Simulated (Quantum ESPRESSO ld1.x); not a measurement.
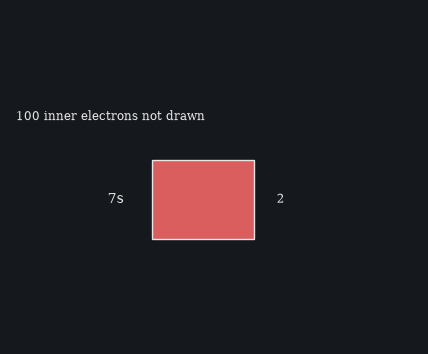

*The outer shells as the input fills them: a box for each of the 2l + 1 orbitals, shaded by the share of the shell that is filled, with the electron count at the right.*

# Atomic calculation, with input and output: No

System: atomic nobelium (No) in the configuration [Rn] 5f14 7s2.
Method: scalar-relativistic Kohn-Sham, LDA (Slater exchange, Perdew-Wang correlation), spin-polarised, spherical densities, point nucleus (Quantum ESPRESSO ld1.x 7.5).

Input file:
```
 &input
    zed=102.0,
    iswitch=1,
    rel=1,
    lsd=1,
    dft='PW',
    config='[Rn] 5f14 7s2',
    verbosity='high',
    prefix='ld1',
    max_out_wfc=37,
    file_charge='ld1.rho',
 /
```

Command:
```bash
OMP_NUM_THREADS=1 ld1.x < ld1.in > ld1.out
```

The program's output:
```
     Program LD1 v.7.5 starts

     --------------------------- All-electron run ----------------------------

     scalar relativistic calculation

     atomic number is102.00
     dft =PW   lsd =1 sic =0 latt =0  beta=0.20 tr2=1.0E-14
     Exchange-correlation= PW
                           (   1   4   0   0   0   0   0)
     mesh =2155 r(mesh) = 100.18587 a.u. xmin = -8.00 dx = 0.00800
     1 Ry =  13.60569312 eV, c = 137.03599908

     n l     nl                  e(Ry)          e(Ha)          e(eV)
     1 0     1S 1( 1.00)  -11051.669251236   -5525.834625618-150365.6203292
     2 0     2S 1( 1.00)   -2153.109715473   -1076.554857737 -29294.5500489
     2 1     2P 1( 3.00)   -1708.739003372    -854.369501686 -23248.5785072
     3 0     3S 1( 1.00)    -560.521649857    -280.260824928  -7626.2855567
     3 1     3P 1( 3.00)    -440.194362591    -220.097181295  -5989.1494119
     4 0     4S 1( 1.00)    -150.724976897     -75.362488449  -2050.7177816
     4 1     4P 1( 3.00)    -111.670704088     -55.835352044  -1519.3573307
     3 2     3D 1( 5.00)    -353.311048298    -176.655524149  -4807.0417001
     5 0     5S 1( 1.00)     -34.848989301     -17.424494651   -474.1446541
     5 1     5P 1( 3.00)     -22.219114829     -11.109557414   -302.3064578
     4 2     4D 1( 5.00)     -78.583070047     -39.291535024  -1069.1771357
     6 0     6S 1( 1.00)      -4.727646667      -2.363823333    -64.3229097
     5 2     5D 1( 5.00)     -10.768491533      -5.384245767   -146.5127912
     4 3     4F 1( 7.00)     -45.526086878     -22.763043439   -619.4139672
     6 1     6P 1( 3.00)      -1.900768827      -0.950384413    -25.8612774
     5 3     5F 1( 7.00)      -0.437089582      -0.218544791     -5.9469067
     7 0     7S 1( 1.00)      -0.319384506      -0.159692253     -4.3454476
     1 0     1S 2( 1.00)  -11051.669251236   -5525.834625618-150365.6203292
     2 0     2S 2( 1.00)   -2153.109715473   -1076.554857737 -29294.5500489
     2 1     2P 2( 3.00)   -1708.739003372    -854.369501686 -23248.5785072
     3 0     3S 2( 1.00)    -560.521649857    -280.260824928  -7626.2855567
     3 1     3P 2( 3.00)    -440.194362591    -220.097181295  -5989.1494119
     4 0     4S 2( 1.00)    -150.724976897     -75.362488449  -2050.7177816
     4 1     4P 2( 3.00)    -111.670704088     -55.835352044  -1519.3573307
     3 2     3D 2( 5.00)    -353.311048298    -176.655524149  -4807.0417001
     5 0     5S 2( 1.00)     -34.848989301     -17.424494651   -474.1446541
     5 1     5P 2( 3.00)     -22.219114829     -11.109557414   -302.3064578
     4 2     4D 2( 5.00)     -78.583070047     -39.291535024  -1069.1771357
     6 0     6S 2( 1.00)      -4.727646667      -2.363823333    -64.3229097
     5 2     5D 2( 5.00)     -10.768491533      -5.384245767   -146.5127912
     4 3     4F 2( 7.00)     -45.526086878     -22.763043439   -619.4139672
     6 1     6P 2( 3.00)      -1.900768827      -0.950384413    -25.8612774
     5 3     5F 2( 7.00)      -0.437089582      -0.218544791     -5.9469067
     7 0     7S 2( 1.00)      -0.319384506      -0.159692253     -4.3454476

     final scf error:  5.9E-15 reached in  37 iterations

     Etot =  -73149.744552 Ry,  -36574.872276 Ha, -995252.976400 eV
     Total magnetization:    0.00 Bohr mag.

     Ekin =   91011.490659 Ry,   45505.745329 Ha, 1238274.412569 eV
     Encl = -189875.319774 Ry,  -94937.659887 Ha,-2583385.332470 eV
     Eh   =   26823.861304 Ry,   13411.930652 Ha,  364957.225271 eV
     Exc  =   -1109.776741 Ry,    -554.888370 Ha,  -15099.281771 eV

     normalization and overlap integrals

     s(1S/1S) =  1.000000  <r> =   0.0116  <r2> =    0.0002  r(max) =   0.0066
     s(1S/2S) = -0.070909
     s(1S/3S) = -0.030641
     s(1S/4S) = -0.015782
     s(1S/5S) = -0.008301
     s(1S/6S) = -0.003681
     s(1S/7S) = -0.001008
     s(2S/2S) =  1.000000  <r> =   0.0486  <r2> =    0.0028  r(max) =   0.0407
     s(2S/3S) = -0.020677
     s(2S/4S) = -0.010109
     s(2S/5S) = -0.005248
     s(2S/6S) = -0.002320
     s(2S/7S) = -0.000635
     s(2P/2P) =  1.000000  <r> =   0.0469  <r2> =    0.0027  r(max) =   0.0361
     s(2P/3P) = -0.014956
     s(2P/4P) = -0.007005
     s(2P/5P) = -0.003495
     s(2P/6P) = -0.001302
     s(3S/3S) =  1.000000  <r> =   0.1259  <r2> =    0.0182  r(max) =   0.1161
     s(3S/4S) = -0.007598
     s(3S/5S) = -0.003775
     s(3S/6S) = -0.001652
     s(3S/7S) = -0.000451
     s(3P/3P) =  1.000000  <r> =   0.1329  <r2> =    0.0205  r(max) =   0.1218
     s(3P/4P) = -0.006060
     s(3P/5P) = -0.002893
     s(3P/6P) = -0.001069
     s(4S/4S) =  1.000000  <r> =   0.2699  <r2> =    0.0822  r(max) =   0.2585
     s(4S/5S) = -0.002831
     s(4S/6S) = -0.001202
     s(4S/7S) = -0.000327
     s(4P/4P) =  1.000000  <r> =   0.2962  <r2> =    0.0995  r(max) =   0.2822
     s(4P/5P) = -0.002230
     s(4P/6P) = -0.000802
     s(3D/3D) =  1.000000  <r> =   0.1216  <r2> =    0.0173  r(max) =   0.1006
     s(3D/4D) = -0.004445
     s(3D/5D) = -0.001900
     s(5S/5S) =  1.000000  <r> =   0.5442  <r2> =    0.3312  r(max) =   0.5226
     s(5S/6S) = -0.000842
     s(5S/7S) = -0.000226
     s(5P/5P) =  1.000000  <r> =   0.6210  <r2> =    0.4330  r(max) =   0.5892
     s(5P/6P) = -0.000553
     s(4D/4D) =  1.000000  <r> =   0.3058  <r2> =    0.1075  r(max) =   0.2845
     s(4D/5D) = -0.001653
     s(6S/6S) =  1.000000  <r> =   1.2028  <r2> =    1.6194  r(max) =   1.0909
     s(6S/7S) = -0.000125
     s(5D/5D) =  1.000000  <r> =   0.7160  <r2> =    0.5825  r(max) =   0.6538
     s(4F/4F) =  1.000000  <r> =   0.2946  <r2> =    0.1006  r(max) =   0.2424
     s(4F/5F) = -0.000887
     s(6P/6P) =  1.000000  <r> =   1.5665  <r2> =    2.7828  r(max) =   1.3540
     s(5F/5F) =  1.000000  <r> =   1.0607  <r2> =    1.4144  r(max) =   0.7859
     s(7S/7S) =  1.000000  <r> =   3.7080  <r2> =   15.7063  r(max) =   3.0619
     s(1S/1S) =  1.000000  <r> =   0.0116  <r2> =    0.0002  r(max) =   0.0066
     s(1S/2S) = -0.070909
     s(1S/3S) = -0.030641
     s(1S/4S) = -0.015782
     s(1S/5S) = -0.008301
     s(1S/6S) = -0.003681
     s(1S/7S) = -0.001008
     s(2S/2S) =  1.000000  <r> =   0.0486  <r2> =    0.0028  r(max) =   0.0407
     s(2S/3S) = -0.020677
     s(2S/4S) = -0.010109
     s(2S/5S) = -0.005248
     s(2S/6S) = -0.002320
     s(2S/7S) = -0.000635
     s(2P/2P) =  1.000000  <r> =   0.0469  <r2> =    0.0027  r(max) =   0.0361
     s(2P/3P) = -0.014956
     s(2P/4P) = -0.007005
     s(2P/5P) = -0.003495
     s(2P/6P) = -0.001302
     s(3S/3S) =  1.000000  <r> =   0.1259  <r2> =    0.0182  r(max) =   0.1161
     s(3S/4S) = -0.007598
     s(3S/5S) = -0.003775
     s(3S/6S) = -0.001652
     s(3S/7S) = -0.000451
     s(3P/3P) =  1.000000  <r> =   0.1329  <r2> =    0.0205  r(max) =   0.1218
     s(3P/4P) = -0.006060
     s(3P/5P) = -0.002893
     s(3P/6P) = -0.001069
     s(4S/4S) =  1.000000  <r> =   0.2699  <r2> =    0.0822  r(max) =   0.2585
     s(4S/5S) = -0.002831
     s(4S/6S) = -0.001202
     s(4S/7S) = -0.000327
     s(4P/4P) =  1.000000  <r> =   0.2962  <r2> =    0.0995  r(max) =   0.2822
     s(4P/5P) = -0.002230
     s(4P/6P) = -0.000802
     s(3D/3D) =  1.000000  <r> =   0.1216  <r2> =    0.0173  r(max) =   0.1006
     s(3D/4D) = -0.004445
     s(3D/5D) = -0.001900
     s(5S/5S) =  1.000000  <r> =   0.5442  <r2> =    0.3312  r(max) =   0.5226
     s(5S/6S) = -0.000842
     s(5S/7S) = -0.000226
     s(5P/5P) =  1.000000  <r> =   0.6210  <r2> =    0.4330  r(max) =   0.5892
     s(5P/6P) = -0.000553
     s(4D/4D) =  1.000000  <r> =   0.3058  <r2> =    0.1075  r(max) =   0.2845
     s(4D/5D) = -0.001653
     s(6S/6S) =  1.000000  <r> =   1.2028  <r2> =    1.6194  r(max) =   1.0909
     s(6S/7S) = -0.000125
     s(5D/5D) =  1.000000  <r> =   0.7160  <r2> =    0.5825  r(max) =   0.6538
     s(4F/4F) =  1.000000  <r> =   0.2946  <r2> =    0.1006  r(max) =   0.2424
     s(4F/5F) = -0.000887
     s(6P/6P) =  1.000000  <r> =   1.5665  <r2> =    2.7828  r(max) =   1.3540
     s(5F/5F) =  1.000000  <r> =   1.0607  <r2> =    1.4144  r(max) =   0.7859
     s(7S/7S) =  1.000000  <r> =   3.7080  <r2> =   15.7063  r(max) =   3.0619

     ------------------------ End of All-electron run ------------------------
```

Slater integrals of the outer shells (hartree):

| integral | value |
| --- | --- |
| F0(7s,7s) | 0.2438 |
| F0(7s,5f) | 0.3135 |
| G3(7s,5f) | 0.0145 |
| F0(7s,6p) | 0.3044 |
| G1(7s,6p) | 0.0305 |
| F0(7s,6s) | 0.3111 |
| G0(7s,6s) | 0.0096 |
| F0(5f,5f) | 0.8683 |
| F2(5f,5f) | 0.4237 |
| F4(5f,5f) | 0.2752 |
| F6(5f,5f) | 0.2017 |
| F0(5f,6p) | 0.6600 |
| F2(5f,6p) | 0.2782 |
| G2(5f,6p) | 0.1765 |

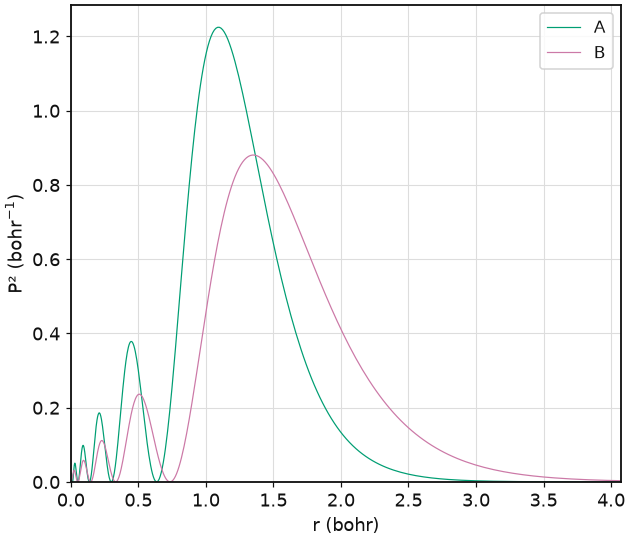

*The radial probability densities P² of 6p and 6s.*

A is 6s; B is 6p. 6s: outer maximum at 1.09 bohr, ⟨r⟩ = 1.20 bohr, 5 nodes, eigenvalue −64.3 eV; 6p: outer maximum at 1.35 bohr, ⟨r⟩ = 1.57 bohr, 4 nodes, eigenvalue −25.9 eV. The innermost lobes are too small to be seen at this scale.

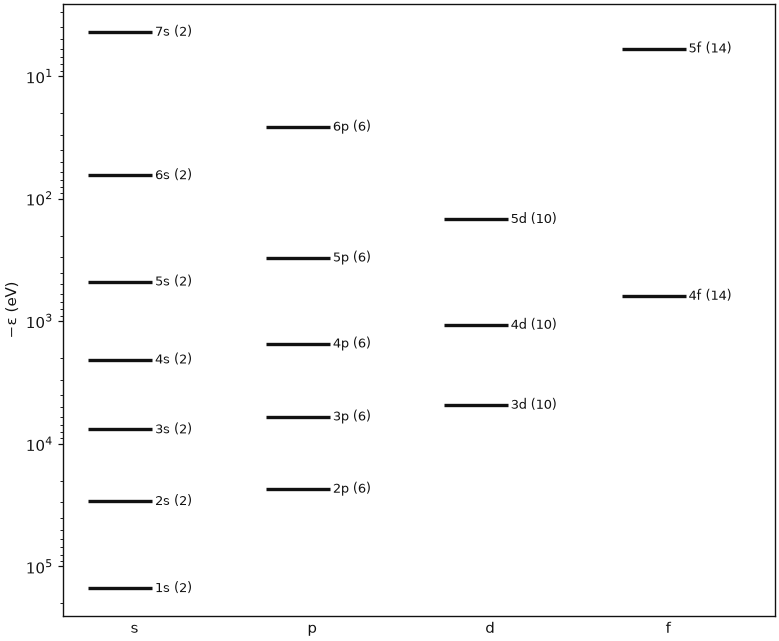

*All occupied levels, on a logarithmic scale of binding energy, are drawn by angular momentum (occupations in brackets).*

The highest occupied level is 7s at −4.35 eV. The highest 5 occupied levels, from the top down, are 7s (−4.35 eV), 5f (−5.95 eV), 6p (−25.9 eV), 6s (−64.3 eV), 5d (−146.5 eV).

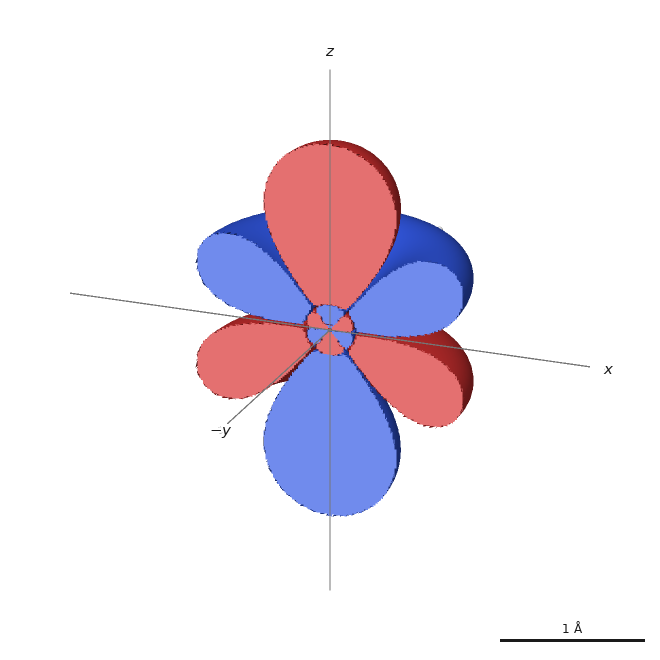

*One occupied orbital is shown. The surface of constant |ψ| that holds about 95 % of the electron is drawn, red where ψ is positive and blue where it is negative, with the half in front of the xz plane cut away and the cut face painted. The radial function comes from the spherical calculation and is multiplied by a real spherical harmonic; the overall sign is chosen so that the largest lobe of P(r) is positive; at the scalar-relativistic level it is the large component.*

It is 5f(z³). It has the nodal plane xy and two cones about z and 1 radial node, at r = 0.356 bohr. The outermost maximum of P² lies at 0.786 bohr, ⟨r⟩ = 1.06 bohr, 90 % of the charge lies within 1.72 bohr, and the eigenvalue is −5.95 eV, with 14 electrons in the shell.

Summary:

| quantity | value |
| --- | --- |
| outcome | converged |
| total energy | −36574.8723 hartree |
| kinetic energy | 45505.7453 hartree |
| electron–nucleus energy | −94937.6599 hartree |
| Hartree energy | 13411.9307 hartree |
| exchange–correlation energy | −554.888370 hartree |
| radius at density 0.001 e/bohr³ | 4.92 bohr |
| SCF iterations | 37 |
| hardware | 1 CPU thread, shared host |
| wall time | 1.3 s |
